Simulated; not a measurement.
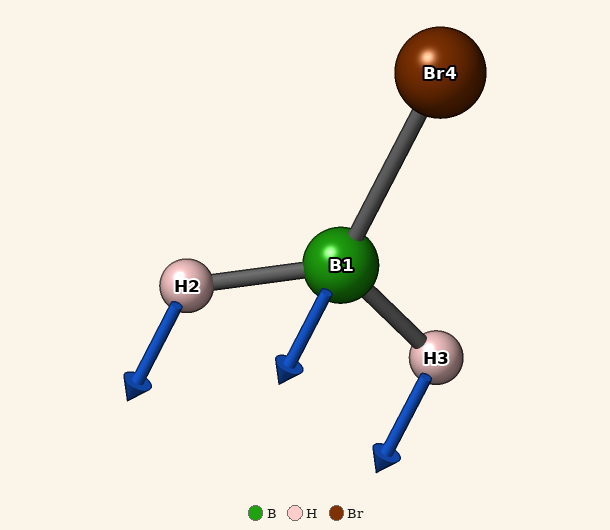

The arrows show one normal mode. Harmonic vibrations computed with RKS PBE0-D4/def2-TZVP at a stationary point of the same level.

Q: Describe the motion.

A: Mostly B–Br stretching.

Q: At what wavenumber does it lie?

A: 703 cm⁻¹; it is mode 1 of 6 counted from the lowest.

The PBE0-D4/def2-TZVP vibrational analysis behind this (4 atoms in its input) took 3.9 s of wall time on 8 threads of Arm Neoverse V1. The host was shared, so the time is rough. The program was a development build.
